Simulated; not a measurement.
# Run report: CH₅FOSn (charge −1), geometry relaxation

CH₅FOSn, charge −1, multiplicity 2, computed with PBE0/def2-SVP, UKS, core potentials def2-SVP.

The geometry comes from this level: PBE0-D4/def2-TZVP. Figures and captions count atoms from 1; the log counts them from 0 in places.

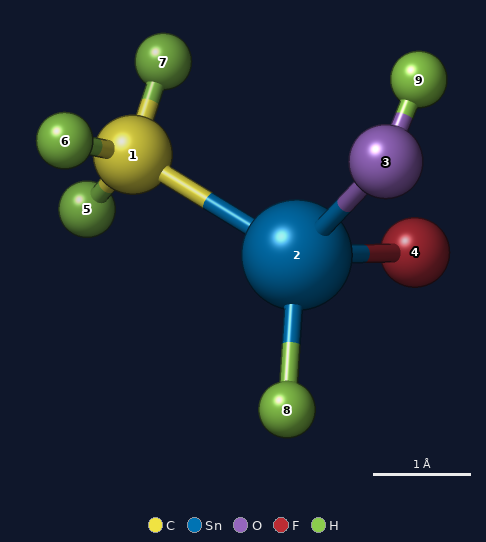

*The starting structure (ball-and-stick view, seen at a tilt; atoms are numbered from 1 in the order of the input). Sticks mark near contacts.*

## Input
```yaml
crystal:
  periodic: [false, false, false]
  atoms:
    - {symbol: C, position_ang: [-0.348000, 1.320900, -0.172600]}
    - {symbol: Sn, position_ang: [-0.271200, -0.757400, 0.237600]}
    - {symbol: O, position_ang: [1.527400, -1.346400, 0.725000]}
    - {symbol: F, position_ang: [-0.613200, -1.596000, -1.464600]}
    - {symbol: H, position_ang: [-1.361700, 1.603400, -0.455800]}
    - {symbol: H, position_ang: [-0.043600, 1.885400, 0.708500]}
    - {symbol: H, position_ang: [0.329800, 1.539100, -0.997600]}
    - {symbol: H, position_ang: [-1.308700, -1.477000, 1.371800]}
    - {symbol: H, position_ang: [2.177700, -1.218400, 0.030600]}
basis:
  gaussian: {orbitals: def2-SVP}
total_charge: -1
magnetization: {spin_polarized: true, initial_magnetization: 1}
hamiltonian: {xc: {name: PBE0}}
relax: {}
```

Run on 1 thread of Intel Xeon (Sapphire Rapids), 32 GiB of memory available, shared host.

Command:
```bash
dft run input.yaml --threads 1 --pin off --max-ram 3480MiB --events-out events.jsonl --progress --plain --runs-dir runs
```

## The program's output
```
The last accepted step is kept in runs//last_step.txt (removed where the run ends without a failure and the disk answers)
Functional definition: PBE0
  name "PBE0"
  parameter a = 0.25
  parameter kappa = 0.804
  parameter beta = 0.06672455060314922
  exchange = (1 - a)*pbe_x(kappa = kappa, mu = beta*pi^2/3) + a*exact_x
  correlation = pbe_c(beta = beta)
1085 factors; integrals over basis functions are off by at most 3.5e-4 eV
mean field evaluation 1: about -11697.7115 eV, gradient 3.1e1 eV
mean field evaluation 2: about -11693.2974 eV, gradient 4.5e1 eV
mean field evaluation 4: about -11702.1790 eV, gradient 2.0e0 eV
mean field evaluation 8: about -11702.2414 eV, gradient 5.4e-2 eV
mean field evaluation 16: about -11702.2415 eV, gradient 1.5e-3 eV
mean field evaluation 32: about -11702.2156 eV, gradient 1.9e0 eV
mean field -11702.24149742 eV, -430.0494429661 hartree, gradient 2.2e-5 eV, S^2 0.753153; 4 other end points of the search recorded, 0 dependent functions left out
the calculation of the forces begins
reference -11702.24153106 eV, -430.0494442024 hartree; 26, 25 occupied and 67, 68 virtual orbitals, 1085 factors
relax step   1: F+E_penalty+E_count = -11702.24149742 eV  Δ(F+E_penalty+E_count) = +0.000e0 eV  max|allowed force component| = 1.761e0 eV/Å  Δτ_max = 0.0000 Å  (69 SCF iters, accepted)
these checks for a lower state are left out or cut short: starts, cluster_reference, orbital_swaps, neighbouring_geometries, increment
1085 factors; integrals over basis functions are off by at most 4.5e-4 eV
mean field -11703.10018877 eV, -430.0809992909 hartree, gradient 1.2e-5 eV, S^2 0.755169; 0 other end points of the search recorded, 0 dependent functions left out
[... from here on the field's lines of each further geometry are left out, up to the last ...]
relax step   2: F+E_penalty+E_count = -11703.10018877 eV  Δ(F+E_penalty+E_count) = -8.587e-1 eV  max|allowed force component| = 1.571e0 eV/Å  Δτ_max = 0.1946 Å  (41 SCF iters, accepted)
relax step   3: F+E_penalty+E_count = -11703.33056978 eV  Δ(F+E_penalty+E_count) = -2.304e-1 eV  max|allowed force component| = 7.319e-1 eV/Å  Δτ_max = 0.1994 Å  (35 SCF iters, accepted)
relax step   4: F+E_penalty+E_count = -11703.50637074 eV  Δ(F+E_penalty+E_count) = -1.758e-1 eV  max|allowed force component| = 5.623e-1 eV/Å  Δτ_max = 0.1923 Å  (35 SCF iters, accepted)
relax step   5: F+E_penalty+E_count = -11703.69084778 eV  Δ(F+E_penalty+E_count) = -1.845e-1 eV  max|allowed force component| = 5.060e-1 eV/Å  Δτ_max = 0.1979 Å  (35 SCF iters, accepted)
relax step   6: F+E_penalty+E_count = -11703.81417933 eV  Δ(F+E_penalty+E_count) = -1.233e-1 eV  max|allowed force component| = 1.035e0 eV/Å  Δτ_max = 0.1949 Å  (35 SCF iters, accepted)
relax step   7: F+E_penalty+E_count = -11703.88531995 eV  Δ(F+E_penalty+E_count) = -7.114e-2 eV  max|allowed force component| = 4.792e-1 eV/Å  Δτ_max = 0.1999 Å  (33 SCF iters, accepted)
relax step   8: F+E_penalty+E_count = -11703.95194692 eV  Δ(F+E_penalty+E_count) = -6.663e-2 eV  max|allowed force component| = 2.742e-1 eV/Å  Δτ_max = 0.1928 Å  (33 SCF iters, accepted)
relax step   9: F+E_penalty+E_count = -11703.99218832 eV  Δ(F+E_penalty+E_count) = -4.024e-2 eV  max|allowed force component| = 4.189e-1 eV/Å  Δτ_max = 0.1926 Å  (35 SCF iters, accepted)
relax step  10: F+E_penalty+E_count = -11704.01626239 eV  Δ(F+E_penalty+E_count) = -2.407e-2 eV  max|allowed force component| = 2.254e-1 eV/Å  Δτ_max = 0.0630 Å  (34 SCF iters, accepted)
relax step  11: F+E_penalty+E_count = -11704.02418952 eV  Δ(F+E_penalty+E_count) = -7.927e-3 eV  max|allowed force component| = 1.177e-1 eV/Å  Δτ_max = 0.0730 Å  (34 SCF iters, accepted)
relax step  12: F+E_penalty+E_count = -11704.02495406 eV  Δ(F+E_penalty+E_count) = -7.645e-4 eV  max|allowed force component| = 4.019e-2 eV/Å  Δτ_max = 0.0225 Å  (35 SCF iters, accepted)
relax step  13: F+E_penalty+E_count = -11704.02542332 eV  Δ(F+E_penalty+E_count) = -4.693e-4 eV  max|allowed force component| = 2.183e-2 eV/Å  Δτ_max = 0.0107 Å  (27 SCF iters, accepted)
relax step  14: F+E_penalty+E_count = -11704.02550077 eV  Δ(F+E_penalty+E_count) = -7.746e-5 eV  max|allowed force component| = 4.011e-3 eV/Å  Δτ_max = 0.0076 Å  (27 SCF iters, accepted)
relax step  15: F+E_penalty+E_count = -11704.02559273 eV  Δ(F+E_penalty+E_count) = -9.195e-5 eV  max|allowed force component| = 1.393e-2 eV/Å  Δτ_max = 0.0159 Å  (28 SCF iters, accepted)
relax step  16: F+E_penalty+E_count = -11704.02569473 eV  Δ(F+E_penalty+E_count) = -1.020e-4 eV  max|allowed force component| = 3.749e-2 eV/Å  Δτ_max = 0.0370 Å  (33 SCF iters, accepted)
relax step  17: F+E_penalty+E_count = -11704.02577168 eV  Δ(F+E_penalty+E_count) = -7.695e-5 eV  max|allowed force component| = 2.887e-2 eV/Å  Δτ_max = 0.0065 Å  (26 SCF iters, accepted)
relax step  18: F+E_penalty+E_count = -11704.02596410 eV  Δ(F+E_penalty+E_count) = -1.924e-4 eV  max|allowed force component| = 2.893e-2 eV/Å  Δτ_max = 0.0413 Å  (33 SCF iters, accepted)
relax step  19: F+E_penalty+E_count = -11704.02602854 eV  Δ(F+E_penalty+E_count) = -6.444e-5 eV  max|allowed force component| = 4.247e-2 eV/Å  Δτ_max = 0.0325 Å  (34 SCF iters, accepted)
relax step  20: F+E_penalty+E_count = -11704.02604422 eV  Δ(F+E_penalty+E_count) = -1.568e-5 eV  max|allowed force component| = 4.649e-2 eV/Å  Δτ_max = 0.0224 Å  (28 SCF iters, accepted)
relax step  21: F+E_penalty+E_count = -11704.02618786 eV  Δ(F+E_penalty+E_count) = -1.436e-4 eV  max|allowed force component| = 2.761e-2 eV/Å  Δτ_max = 0.0096 Å  (28 SCF iters, accepted)
relax step  22: F+E_penalty+E_count = -11704.02625885 eV  Δ(F+E_penalty+E_count) = -7.099e-5 eV  max|allowed force component| = 4.663e-3 eV/Å  Δτ_max = 0.0110 Å  (28 SCF iters, accepted)
relax step  23: F+E_penalty+E_count = -11704.02631395 eV  Δ(F+E_penalty+E_count) = -5.510e-5 eV  max|allowed force component| = 2.960e-3 eV/Å  Δτ_max = 0.0187 Å  (27 SCF iters, accepted)
relax step  24: F+E_penalty+E_count = -11704.02613057 eV  Δ(F+E_penalty+E_count) = +1.834e-4 eV  max|allowed force component| = 7.224e-2 eV/Å  Δτ_max = 0.0661 Å  (32 SCF iters, rejected (line search))
the calculation of the forces begins
reference -11704.02638409 eV, -430.1150363413 hartree; 26, 25 occupied and 67, 68 virtual orbitals, 1085 factors
relax step  25: F+E_penalty+E_count = -11704.02635486 eV  Δ(F+E_penalty+E_count) = -4.092e-5 eV  max|allowed force component| = 5.172e-3 eV/Å  Δτ_max = 0.0183 Å  (27 SCF iters, accepted)
```

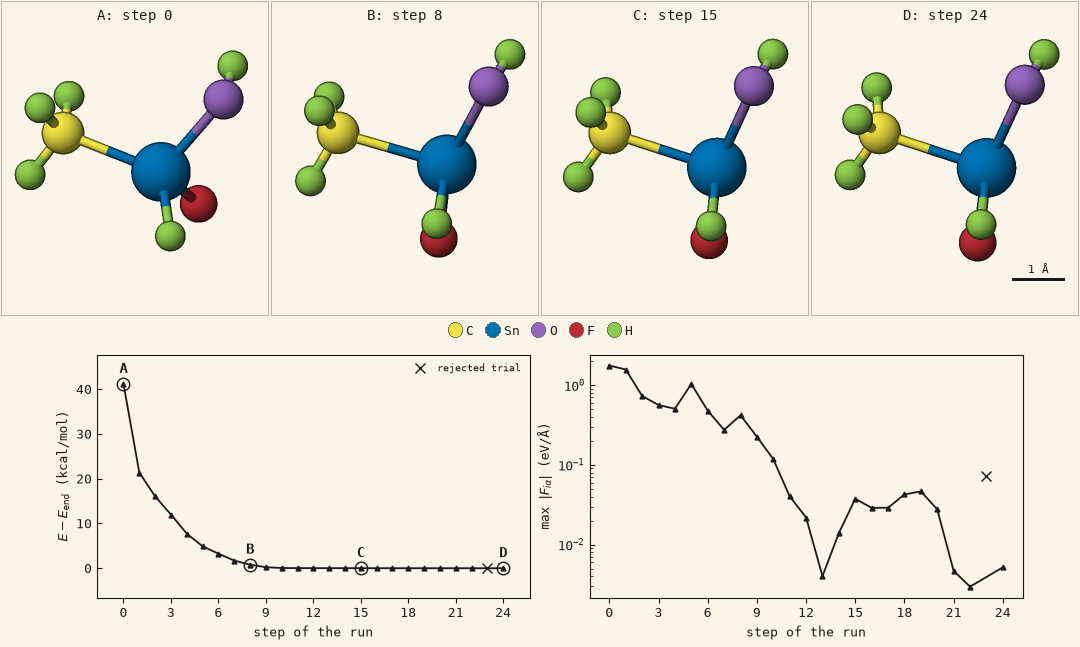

*Frames of the relaxation (ball-and-stick view, seen at a tilt) above the curves, on which the letters mark them (the first geometry is step 0 here and step 1 in the log).*

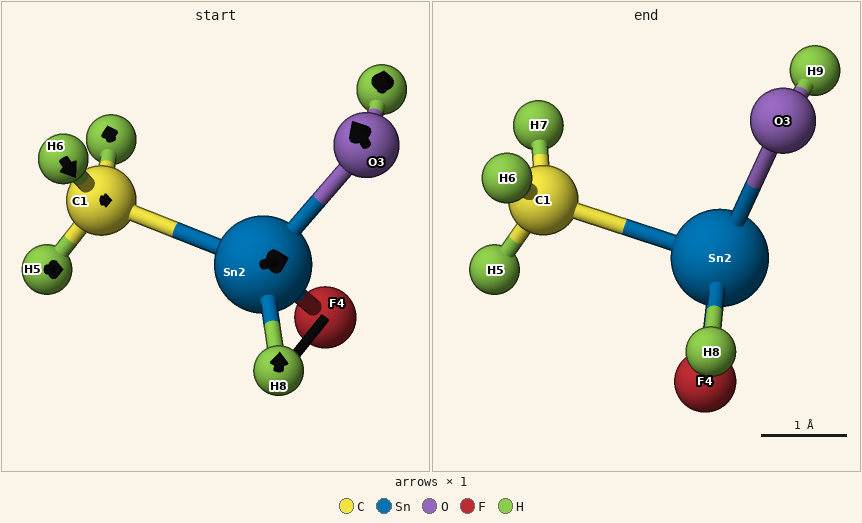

*Before (left) and after (right) the relaxation, at one scale (ball-and-stick view, seen at a tilt). The black arrows give the displacements, at true length.*

The atom that moves furthest after the best rigid fit is F4 (0.97 Å). By element the largest moves are F 0.97 Å, Sn 0.45 Å, O 0.43 Å, H 0.36 Å, C 0.14 Å. Among the contacts that change: Sn2–O3 1.954 → 2.137 Å, Sn2–F4 1.928 → 2.066 Å, C1–Sn2 2.120 → 2.207 Å, Sn2–H8 1.697 → 1.767 Å. Among the angles that change: O3–Sn2–F4 104.6° → 162.1°, C1–Sn2–H8 121.5° → 102.7°, C1–Sn2–O3 112.2° → 98.9°. Over 24 geometry steps the energy falls by 41.2 kcal/mol. The largest force component goes from 1.8 to 0.0052 eV/Å. The line search rejected the trial step at point 23 (counted from 0) and went back. (Atoms are counted from 1 in the order of the input.)

```
1085 factors; integrals over basis functions are off by at most 4.0e-4 eV
mean field -11704.02635486 eV, -430.1150352672 hartree, gradient 1.6e-5 eV, S^2 0.753512; 1 other end points of the search recorded, 0 dependent functions left out
the calculation of the forces begins
reference -11704.02638409 eV, -430.1150363413 hartree; 26, 25 occupied and 67, 68 virtual orbitals, 1085 factors
Total energy: -11704.02638409 eV, -430.1150363413 hartree
Atom 0 at    -0.302604     1.206802    -0.208866 Å, force     0.002154    -0.005172    -0.000496 eV/Å
Atom 1 at    -0.082387    -0.987439    -0.124366 Å, force    -0.001932    -0.000231     0.000090 eV/Å
Atom 2 at     1.734211    -1.094142     0.996550 Å, force    -0.002598     0.000491     0.002298 eV/Å
Atom 3 at    -1.528149    -1.320768    -1.562649 Å, force    -0.000416    -0.000757    -0.000402 eV/Å
Atom 4 at    -1.297537     1.433563    -0.622309 Å, force    -0.002173     0.000614    -0.001424 eV/Å
Atom 5 at    -0.208584     1.639114     0.800108 Å, force    -0.000173     0.002056     0.003238 eV/Å
Atom 6 at     0.463325     1.660455    -0.857960 Å, force     0.001938     0.002954    -0.001001 eV/Å
Atom 7 at    -1.100181    -1.428055     1.251689 Å, force     0.000462    -0.000014     0.000303 eV/Å
Atom 8 at     2.410407    -1.155930     0.310702 Å, force     0.002737     0.000060    -0.002606 eV/Å
Dipole moment:     0.270847     0.217203    -0.120875 e Å
```

## Trajectory as extended XYZ (Å, eV, eV/Å), 11 of the 25 frames kept, from step=1 to step=25
```
9
Properties=species:S:1:pos:R:3:forces:R:3 step=1 energy=-11702.24150
C    -0.3480    1.3209   -0.1726   -0.5301   1.2153  -0.2368
Sn   -0.2712   -0.7574    0.2376    0.7920   0.5817   0.0663
O     1.5274   -1.3464    0.7250    1.6379  -1.1697   1.5737
F    -0.6132   -1.5960   -1.4646   -0.7683  -0.9387  -1.7607
H    -1.3617    1.6034   -0.4558   -0.6763   0.4733  -0.2383
H    -0.0436    1.8854    0.7085    0.1775   0.3533   0.4729
H     0.3298    1.5391   -0.9976    0.3922   0.0672  -0.3940
H    -1.3087   -1.4770    1.3718   -1.4794  -0.8329   1.2127
H     2.1777   -1.2184    0.0306    0.4545   0.2505  -0.6957
9
Properties=species:S:1:pos:R:3:forces:R:3 step=3 energy=-11703.33057
C    -0.4470    1.4228   -0.1947    0.0798  -0.1477   0.1009
Sn   -0.1021   -0.8635    0.2175   -0.5423   0.0991  -0.3406
O     1.8169   -1.5975    0.8165    0.7319  -0.0346  -0.1966
F    -0.7815   -1.6594   -1.5400   -0.0654   0.0388   0.1837
H    -1.4529    1.7735   -0.4901    0.0175  -0.0670   0.0397
H    -0.0985    1.9610    0.7058   -0.0813   0.0444  -0.0457
H     0.2721    1.6178   -1.0110   -0.1137   0.0678   0.0360
H    -1.4949   -1.4498    1.3966    0.4061   0.2353  -0.3024
H     2.3765   -1.2512    0.0823   -0.4326  -0.2362   0.5251
9
Properties=species:S:1:pos:R:3:forces:R:3 step=6 energy=-11703.81418
C    -0.4306    1.4171   -0.2061   -0.1152   0.5414  -0.5533
Sn    0.0742   -0.7928   -0.1218    0.2705  -0.3647  -0.1122
O     1.7071   -1.6556    1.0344    0.6478   0.4926  -1.0345
F    -1.0844   -1.6775   -1.5672    0.0302   0.1244   0.0875
H    -1.5360    1.5439   -0.3510    0.5723  -0.1193   0.0361
H    -0.1458    1.9453    0.7239    0.0099  -0.1192  -0.0365
H     0.1065    1.9109   -1.0664   -0.4164  -0.3522   0.6036
H    -1.0329   -1.2140    1.1715   -0.1496   0.0095   0.1322
H     2.4303   -1.5237    0.3655   -0.8497  -0.2125   0.8771
9
Properties=species:S:1:pos:R:3:forces:R:3 step=8 energy=-11703.95195
C    -0.3460    1.3230   -0.2157   -0.0602  -0.2533  -0.0043
Sn    0.0304   -0.9024   -0.1722   -0.0796   0.0447   0.0859
O     1.7307   -1.3747    1.0761   -0.0280   0.1597  -0.2742
F    -1.3419   -1.4466   -1.6375    0.1667   0.1238   0.1822
H    -1.4409    1.3670   -0.3632    0.1243   0.1167  -0.0132
H    -0.0880    1.8200    0.7369    0.0117  -0.1129  -0.0733
H     0.1517    1.8442   -1.0514   -0.0192  -0.0687   0.0630
H    -1.0643   -1.2676    1.1753    0.0149  -0.0297  -0.0751
H     2.4567   -1.4093    0.4347   -0.1306   0.0197   0.1091
9
Properties=species:S:1:pos:R:3:forces:R:3 step=11 energy=-11704.02419
C    -0.3039    1.2092   -0.2047   -0.0673   0.0171  -0.0605
Sn   -0.0649   -0.9824   -0.1394   -0.1177   0.0001  -0.0001
O     1.7032   -1.0671    1.0507    0.0875  -0.0257  -0.0517
F    -1.4460   -1.3369   -1.6384    0.0413   0.0175   0.0229
H    -1.3629    1.4458   -0.4049    0.0674  -0.0072  -0.0049
H     0.0012    1.6550    0.7553    0.0149  -0.0201   0.0075
H     0.3116    1.6443   -1.0090   -0.0187   0.0192   0.0162
H    -1.1447   -1.4316    1.1878    0.0198  -0.0118   0.0022
H     2.3949   -1.1826    0.3855   -0.0272   0.0109   0.0685
9
Properties=species:S:1:pos:R:3:forces:R:3 step=13 energy=-11704.02542
C    -0.3048    1.2064   -0.2098    0.0038   0.0019   0.0096
Sn   -0.0739   -0.9865   -0.1364    0.0044   0.0003  -0.0015
O     1.7030   -1.0772    1.0489    0.0167  -0.0043  -0.0218
F    -1.4523   -1.3243   -1.6371   -0.0034  -0.0006   0.0042
H    -1.3584    1.4491   -0.4184   -0.0070  -0.0012  -0.0063
H    -0.0042    1.6451    0.7551    0.0012  -0.0022  -0.0026
H     0.3187    1.6446   -1.0056    0.0024   0.0020  -0.0008
H    -1.1402   -1.4388    1.1991   -0.0025   0.0002  -0.0017
H     2.4006   -1.1646    0.3869   -0.0156   0.0039   0.0209
9
Properties=species:S:1:pos:R:3:forces:R:3 step=15 energy=-11704.02559
C    -0.3030    1.2063   -0.2100   -0.0033   0.0059  -0.0055
Sn   -0.0741   -0.9871   -0.1381   -0.0026  -0.0010   0.0063
O     1.7047   -1.0859    1.0437   -0.0139   0.0008   0.0093
F    -1.4663   -1.3251   -1.6256   -0.0006   0.0007  -0.0040
H    -1.3532    1.4458   -0.4411    0.0097  -0.0014   0.0024
H    -0.0234    1.6435    0.7621   -0.0040  -0.0023  -0.0044
H     0.3362    1.6477   -0.9917   -0.0011  -0.0005   0.0048
H    -1.1364   -1.4373    1.2011    0.0045  -0.0015   0.0026
H     2.4040   -1.1542    0.3824    0.0114  -0.0007  -0.0115
9
Properties=species:S:1:pos:R:3:forces:R:3 step=18 energy=-11704.02596
C    -0.3018    1.2045   -0.2094   -0.0024   0.0289  -0.0020
Sn   -0.0796   -0.9895   -0.1318   -0.0034   0.0015  -0.0029
O     1.7160   -1.0889    1.0234    0.0122  -0.0021  -0.0121
F    -1.4950   -1.3220   -1.5998    0.0012  -0.0011   0.0028
H    -1.3318    1.4421   -0.5214    0.0260  -0.0087   0.0082
H    -0.1007    1.6394    0.7837   -0.0055  -0.0094  -0.0288
H     0.3969    1.6501   -0.9370   -0.0167  -0.0094   0.0232
H    -1.1215   -1.4356    1.2245   -0.0003  -0.0002   0.0001
H     2.4061   -1.1466    0.3507   -0.0111   0.0006   0.0117
9
Properties=species:S:1:pos:R:3:forces:R:3 step=20 energy=-11704.02604
C    -0.3039    1.2047   -0.2085    0.0038   0.0465  -0.0019
Sn   -0.0795   -0.9890   -0.1284   -0.0135   0.0131   0.0077
O     1.7267   -1.0890    1.0101    0.0188  -0.0042  -0.0245
F    -1.5066   -1.3225   -1.5851    0.0021  -0.0039   0.0040
H    -1.3192    1.4379   -0.5692    0.0373  -0.0144   0.0107
H    -0.1542    1.6388    0.7947   -0.0038  -0.0190  -0.0430
H     0.4282    1.6557   -0.8994   -0.0271  -0.0101   0.0278
H    -1.1114   -1.4240    1.2390   -0.0016  -0.0103  -0.0020
H     2.4085   -1.1589    0.3297   -0.0160   0.0022   0.0213
9
Properties=species:S:1:pos:R:3:forces:R:3 step=23 energy=-11704.02631
C    -0.3027    1.2074   -0.2088   -0.0018   0.0007   0.0006
Sn   -0.0813   -0.9868   -0.1258    0.0023  -0.0020   0.0019
O     1.7318   -1.0932    1.0009   -0.0030   0.0003   0.0027
F    -1.5215   -1.3229   -1.5688   -0.0014   0.0013  -0.0010
H    -1.3046    1.4343   -0.6054    0.0019   0.0017   0.0005
H    -0.1912    1.6404    0.7983   -0.0016  -0.0020  -0.0027
H     0.4517    1.6612   -0.8714   -0.0001  -0.0011   0.0008
H    -1.1037   -1.4280    1.2468    0.0009   0.0008   0.0002
H     2.4099   -1.1587    0.3173    0.0027   0.0003  -0.0029
9
Properties=species:S:1:pos:R:3:forces:R:3 step=25 energy=-11704.02635
C    -0.3026    1.2068   -0.2089    0.0022  -0.0052  -0.0005
Sn   -0.0824   -0.9874   -0.1244   -0.0019  -0.0002   0.0001
O     1.7342   -1.0941    0.9966   -0.0026   0.0005   0.0023
F    -1.5281   -1.3208   -1.5626   -0.0004  -0.0008  -0.0004
H    -1.2975    1.4336   -0.6223   -0.0022   0.0006  -0.0014
H    -0.2086    1.6391    0.8001   -0.0002   0.0021   0.0032
H     0.4633    1.6605   -0.8580    0.0019   0.0030  -0.0010
H    -1.1002   -1.4281    1.2517    0.0005   0.0000   0.0003
H     2.4104   -1.1559    0.3107    0.0027   0.0001  -0.0026
```

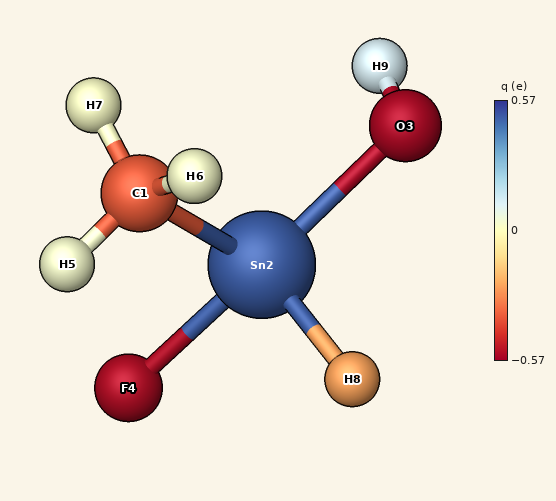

*Mulliken charges, as the colour of each atom (ball-and-stick view, seen at a tilt; atoms are numbered from 1 in the order of the input).*

By element: C −0.37, Sn +0.49, O −0.54, F −0.53 and H −0.24 to +0.12 e.

## Results in brief

| quantity | value |
| --- | --- |
| outcome | converged |
| total energy | −430.115036 hartree |
| basis functions | 93 |
| largest force | 0.006 eV/Å |
| ⟨S²⟩ | 0.754 |
| SCF solution under orbital rotations | stable |
| wall time | 2.2 min |
| peak memory | 0.3 GiB |
